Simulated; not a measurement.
A series of calculations on HfSiH6O2Cl2

**1. Relaxation**

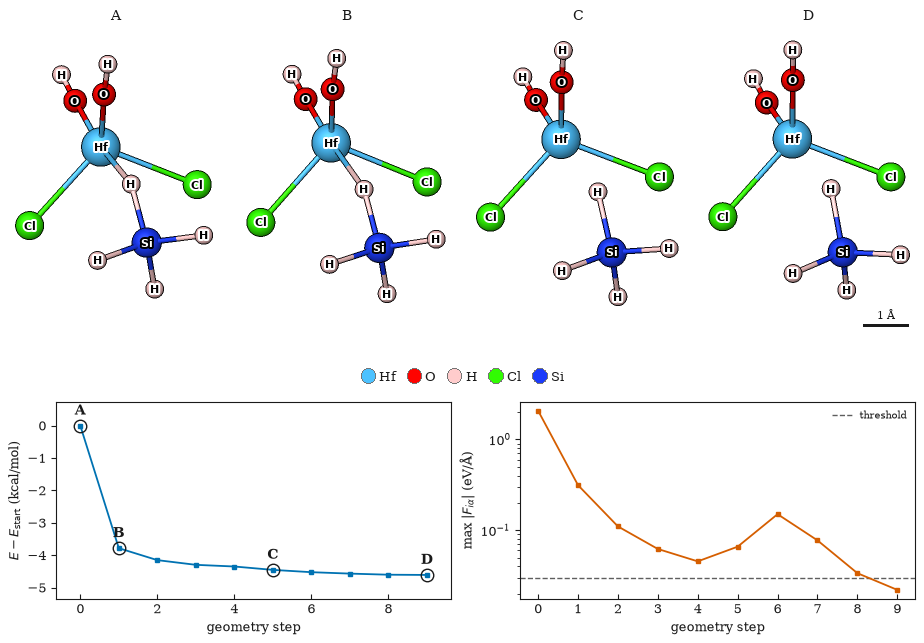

Frames of a relaxation of HfSiH6O2Cl2, marked on the history of the run. Style: ball-and-stick. Shown from a free direction.

The run was meant to prepare an end point of a later path (reaction) calculation, from a guessed geometry; whether the relaxed structure still is that end point isn't judged here.

Method: RKS B3LYP-D4/def2-SVP.

The input:
```yaml
crystal:
  periodic: [false, false, false]
  atoms:
    - { symbol: Hf, position_ang: [-0.229716, -0.289171, 0.09961] }
    - { symbol: O, position_ang: [-0.358486, -0.235607, 2.095829] }
    - { symbol: H, position_ang: [-0.568295, -0.267044, 3.032603] }
    - { symbol: Cl, position_ang: [2.023132, -0.510143, -0.629256] }
    - { symbol: Cl, position_ang: [-1.29114, 1.588878, -0.894692] }
    - { symbol: O, position_ang: [-1.153639, -1.819506, -0.552605] }
    - { symbol: H, position_ang: [-1.628276, -2.616957, -0.797413] }
    - { symbol: Si, position_ang: [1.743383, 2.715774, 1.360922] }
    - { symbol: H, position_ang: [3.085774, 2.422526, 1.936271] }
    - { symbol: H, position_ang: [1.86585, 2.997896, -0.093235] }
    - { symbol: H, position_ang: [1.145718, 3.894292, 2.051264] }
    - { symbol: H, position_ang: [0.868397, 1.552562, 1.601902] }
basis:
  gaussian: { orbitals: def2-SVP }
hamiltonian:
  xc: b3lyp
  dispersion: d4
relax:
  f_tol: 0.03
  max_steps: 50
output:
  orbitals: {}
```

Run as
```bash
dft run input.yaml --threads 4 --pin off --max-ram 5120MiB --backend cpu --events-out ev --progress --plain --runs-dir out
```

What happens along the run?

Answer. Over 9 geometry steps the energy falls by 4.61 kcal/mol. The largest force component goes from 2.1 to 0.022 eV/Å. The atom that moves furthest after the best rigid fit is H11 (0.45 Å). By element the largest moves are H 0.45 Å, O 0.42 Å, Cl 0.31 Å, Si 0.24 Å, Hf 0.18 Å. Among the contacts that change: Hf1–H12 2.618 → 3.060 Å, Hf1–O2 2.001 → 1.910 Å, Si8–H12 1.475 → 1.492 Å, Hf1–O6 1.903 → 1.908 Å. Among the angles between lasting bonds that change: Hf1–O2–H3 170.4° → 178.7°, Hf1–O6–H7 174.7° → 171.1°. From step 0 to 1: H3 moves most (0.19 Å), energy −3.78 kcal/mol. From step 1 to 5: H3 moves most (0.23 Å), energy −0.67 kcal/mol. From step 5 to 9: H12 moves most (0.20 Å), energy −0.16 kcal/mol.

| step | E − E(0), kcal/mol | largest force component, eV/Å |
| --- | --- | --- |
| 0 | 0.00 | 2.0706 |
| 1 | -3.78 | 0.3134 |
| 2 | -4.15 | 0.1101 |
| 3 | -4.29 | 0.0622 |
| 4 | -4.35 | 0.0454 |
| 5 | -4.45 | 0.0659 |
| 6 | -4.52 | 0.1502 |
| 7 | -4.57 | 0.0773 |
| 8 | -4.60 | 0.0336 |
| 9 | -4.61 | 0.0220 |

**2. Relaxation**

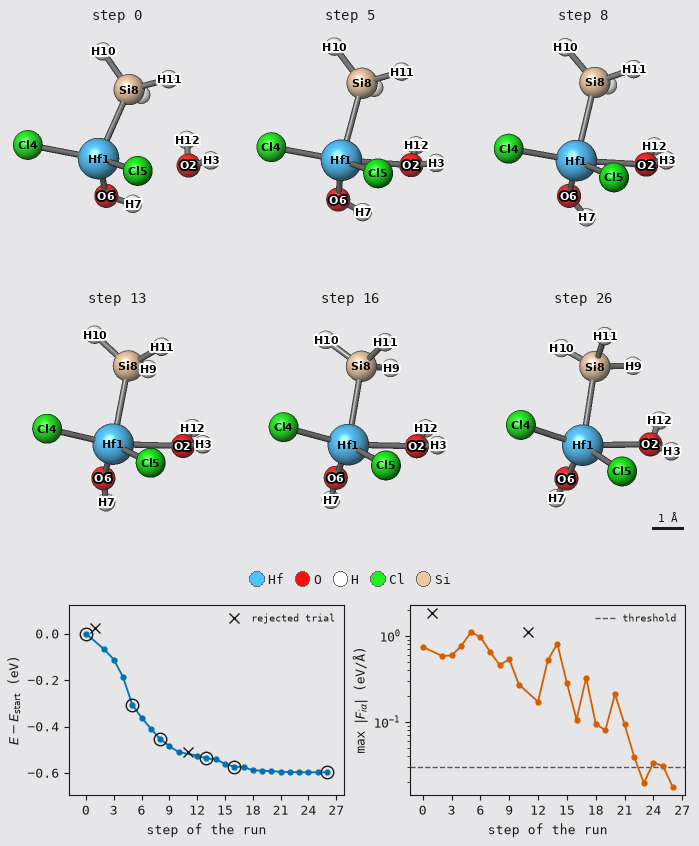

Frames of a relaxation of HfSiH6O2Cl2, marked on the history of the run. The picture is a ball-and-stick view, seen at a tilt.

The run was meant to prepare an end point of a later path (reaction) calculation, from a guessed geometry; whether the relaxed structure still is that end point isn't judged here.

These are results of RKS B3LYP-D4/def2-SVP, not measurements. Settings: no spin polarisation; force threshold 0.03 eV/Å; at most 50 steps.

Describe the path.

Answer. The energy falls by 0.597 eV in 24 accepted moves (26 points after the start). Largest force component: 0.75 eV/Å at the start, 0.018 eV/Å at the end. The line search rejected the trial steps at points 1, 11 of the run, counted from 0. H7 moves most after the best rigid fit: 1.51 Å. Largest moves by element: H 1.51 Å, Cl 1.03 Å, Hf 0.64 Å, O 0.47 Å, Si 0.28 Å. Near-neighbour distances that change, for instance: Hf1–O2 3.263 → 2.338 Å, Hf1–H3 3.737 → 2.893 Å, Hf1–H12 3.519 → 2.922 Å, Hf1–Si8 2.643 → 2.769 Å. New bonds form, among them: Hf1–O2 (3.26 → 2.34 Å). Bond angles that change, for instance: Hf1–O6–H7 124.9° → 171.0°, Cl5–Hf1–Si8 104.4° → 121.7°, Cl4–Hf1–Cl5 115.9° → 101.5°. Among other motions, groups turn about Hf1–Si8 by about 65°. The run took 73 s on 4 threads of Intel(R) Xeon(R) 6975P-C (Granite Rapids) (shared host), peak memory 0.47 GiB. From step 0 to 5: O2 moves most (0.48 Å), energy −0.306 eV. From step 5 to 8: H7 moves most (0.37 Å), energy −0.148 eV. From step 8 to 13: H7 moves most (0.49 Å), energy −0.084 eV. From step 13 to 16: H11 moves most (0.38 Å), energy −0.036 eV. From step 16 to 26: H10 moves most (0.51 Å), energy −0.024 eV.

**3. Path**

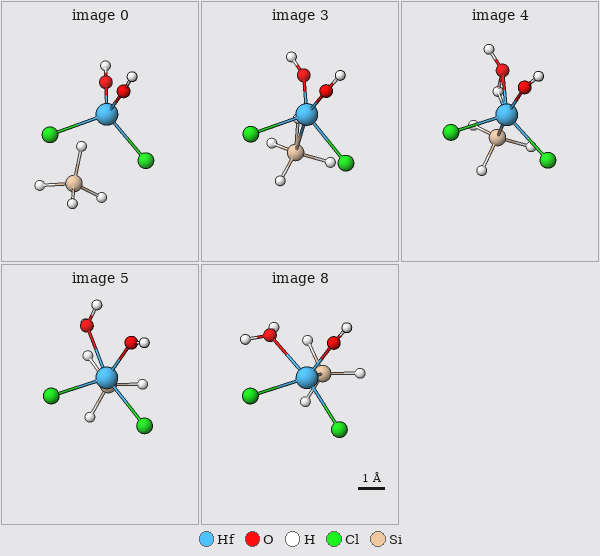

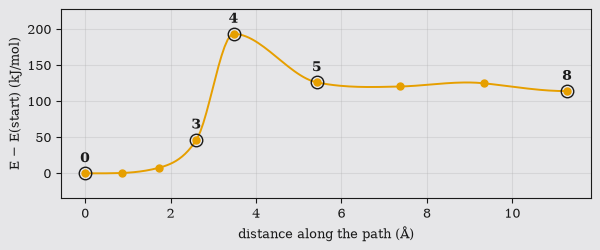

A search for the minimum-energy path of HfSiH$_{6}$O$_{2}$Cl$_{2}$, made up at the start of HfH2O2Cl2 and SiH4 by the nudged elastic band. Images are numbered from 0 (start) to 8 (end). The picture is a ball-and-stick view, seen from a free direction.

Theory: RKS B3LYP-D4/def2-SVP. Run with 7 movable images; climbing image; force threshold 0.05 eV/Å; iteration limit 60; starting path through a guess of the saddle point.

Question: Read off the barrier and say what moves.

Answer: The path has more than one stage, and so few images may leave a stage unresolved. Breaking: H–Si (1.49 → 2.75 Å). Forming: Hf–Si (4.15 → 2.77 Å), H–O (2.89 → 0.97 Å). The energy climbs by 193.5 kJ/mol to image 4 and then falls by 79.4 kJ/mol, so the end point sits at +114.2 kJ/mol. The band converged in 33 iterations. The largest component of the band force went from 17 to 0.042 eV/Å. The climbing image converged on the top of the path. Its vibrational analysis gives one imaginary mode (997i cm⁻¹), as a transition state must have.

Limits of the set-up: the start holds two separate molecules, 2.9 Å apart at their closest, whose relative position is a soft coordinate.
